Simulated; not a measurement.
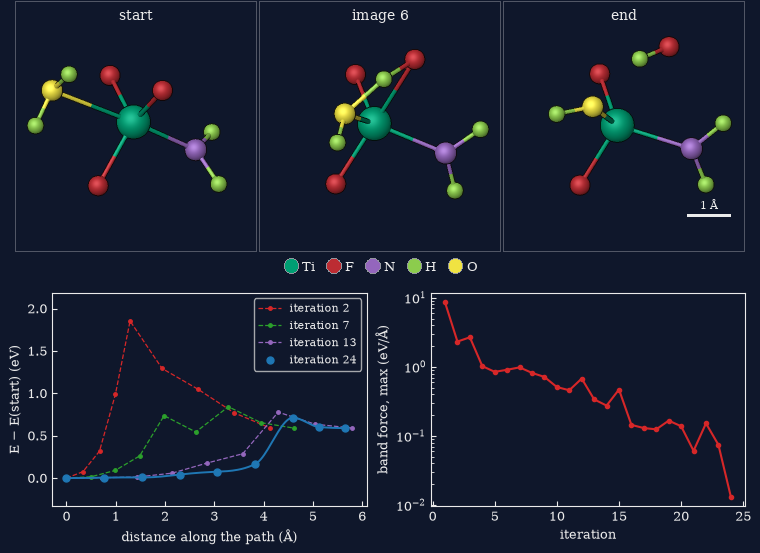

A nudged-elastic-band calculation for TiNH₄OF₃. Images are numbered from 0 (start) to 8 (end). The plot follows the band through its iterations. The picture is a ball-and-stick view, seen from a free direction.

Theory: RKS B3LYP-D4/def2-SVP. Settings: 7 movable images; climbing image; force threshold 0.03 eV/Å; iteration limit 60; starting path through a guess of the saddle point.

### How did the profile develop, and is the result final?

The result is final at these settings. The band converged in 24 iterations. The largest component of the band force went from 8.5 to 0.013 eV/Å. The climbing image converged on the top of the path. Its vibrational analysis gives one imaginary mode (552i cm⁻¹), as a transition state must have. The first iteration put the highest image at 3.90 eV. The highest point, image 6, lies 0.71 eV above the start and 0.12 eV above the end; the end is at +0.59 eV relative to the start.

Wall time of the runs: B3LYP-D4/def2-SVP vibrational analysis, 3.3 min; B3LYP-D4/def2-SVP path search (10 atoms), 13 min. They ran on 4 threads of Intel Xeon Platinum 8259CL (Skylake/Cascade Lake). This isn't a like-for-like benchmark. The hosts were shared, so the times are rough. The program was a development build.
